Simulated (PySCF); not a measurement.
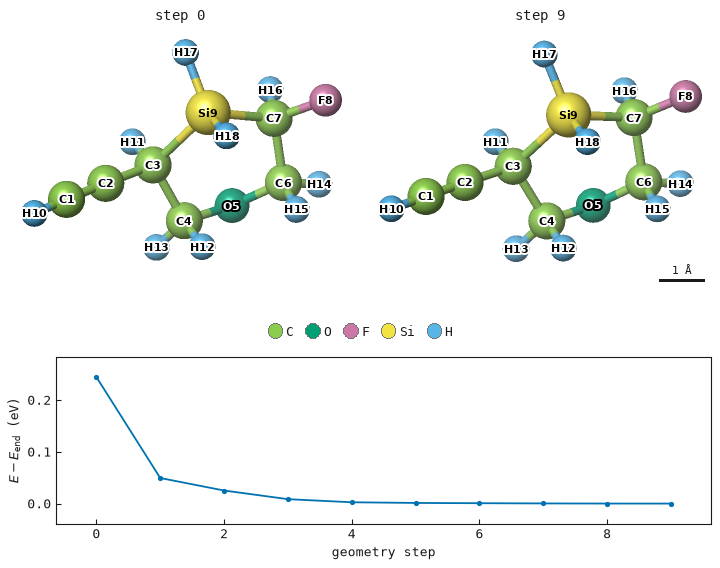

First and last geometry of a relaxation of C6H9FOSi, with the history of the run. The picture is a ball-and-stick view, seen at a tilt.

The start comes from GFN2-xTB. Its atoms were then displaced at random by about 0.01 Å.

Theory: PBE0-D3(BJ)/def2-SVP geometry optimisation, gas phase (PySCF 2.14.0, density-fitted response routines). 

> What do the curves and the structures tell?

It converged. The largest moves after the best rigid fit, 0.14 Å, are those of H16 and H17. By element the largest moves are H 0.14 Å, F 0.12 Å, C 0.07 Å, Si 0.06 Å, O 0.03 Å. Near-neighbour distances that change, for instance: Si9–H17 1.445 → 1.490 Å, C1–H10 1.030 → 1.074 Å, C4–O5 1.445 → 1.400 Å, C4–H13 1.066 → 1.100 Å. Bond angles that change, for instance: C2–C3–C4 108.2° → 112.6°, O5–C4–H13 102.3° → 106.6°, F8–C7–H16 105.0° → 108.4°. The energy falls by 0.244 eV in 9 geometry steps. The run took 2.6 min on 1 thread of Arm Neoverse V1, with other jobs on the host.

```json
{"step": "0", "E − E(0), eV": "0.0000"}
{"step": "1", "E − E(0), eV": "-0.1951"}
{"step": "2", "E − E(0), eV": "-0.2193"}
{"step": "3", "E − E(0), eV": "-0.2360"}
{"step": "4", "E − E(0), eV": "-0.2420"}
{"step": "5", "E − E(0), eV": "-0.2433"}
{"step": "6", "E − E(0), eV": "-0.2438"}
{"step": "7", "E − E(0), eV": "-0.2442"}
{"step": "8", "E − E(0), eV": "-0.2444"}
{"step": "9", "E − E(0), eV": "-0.2445"}
```
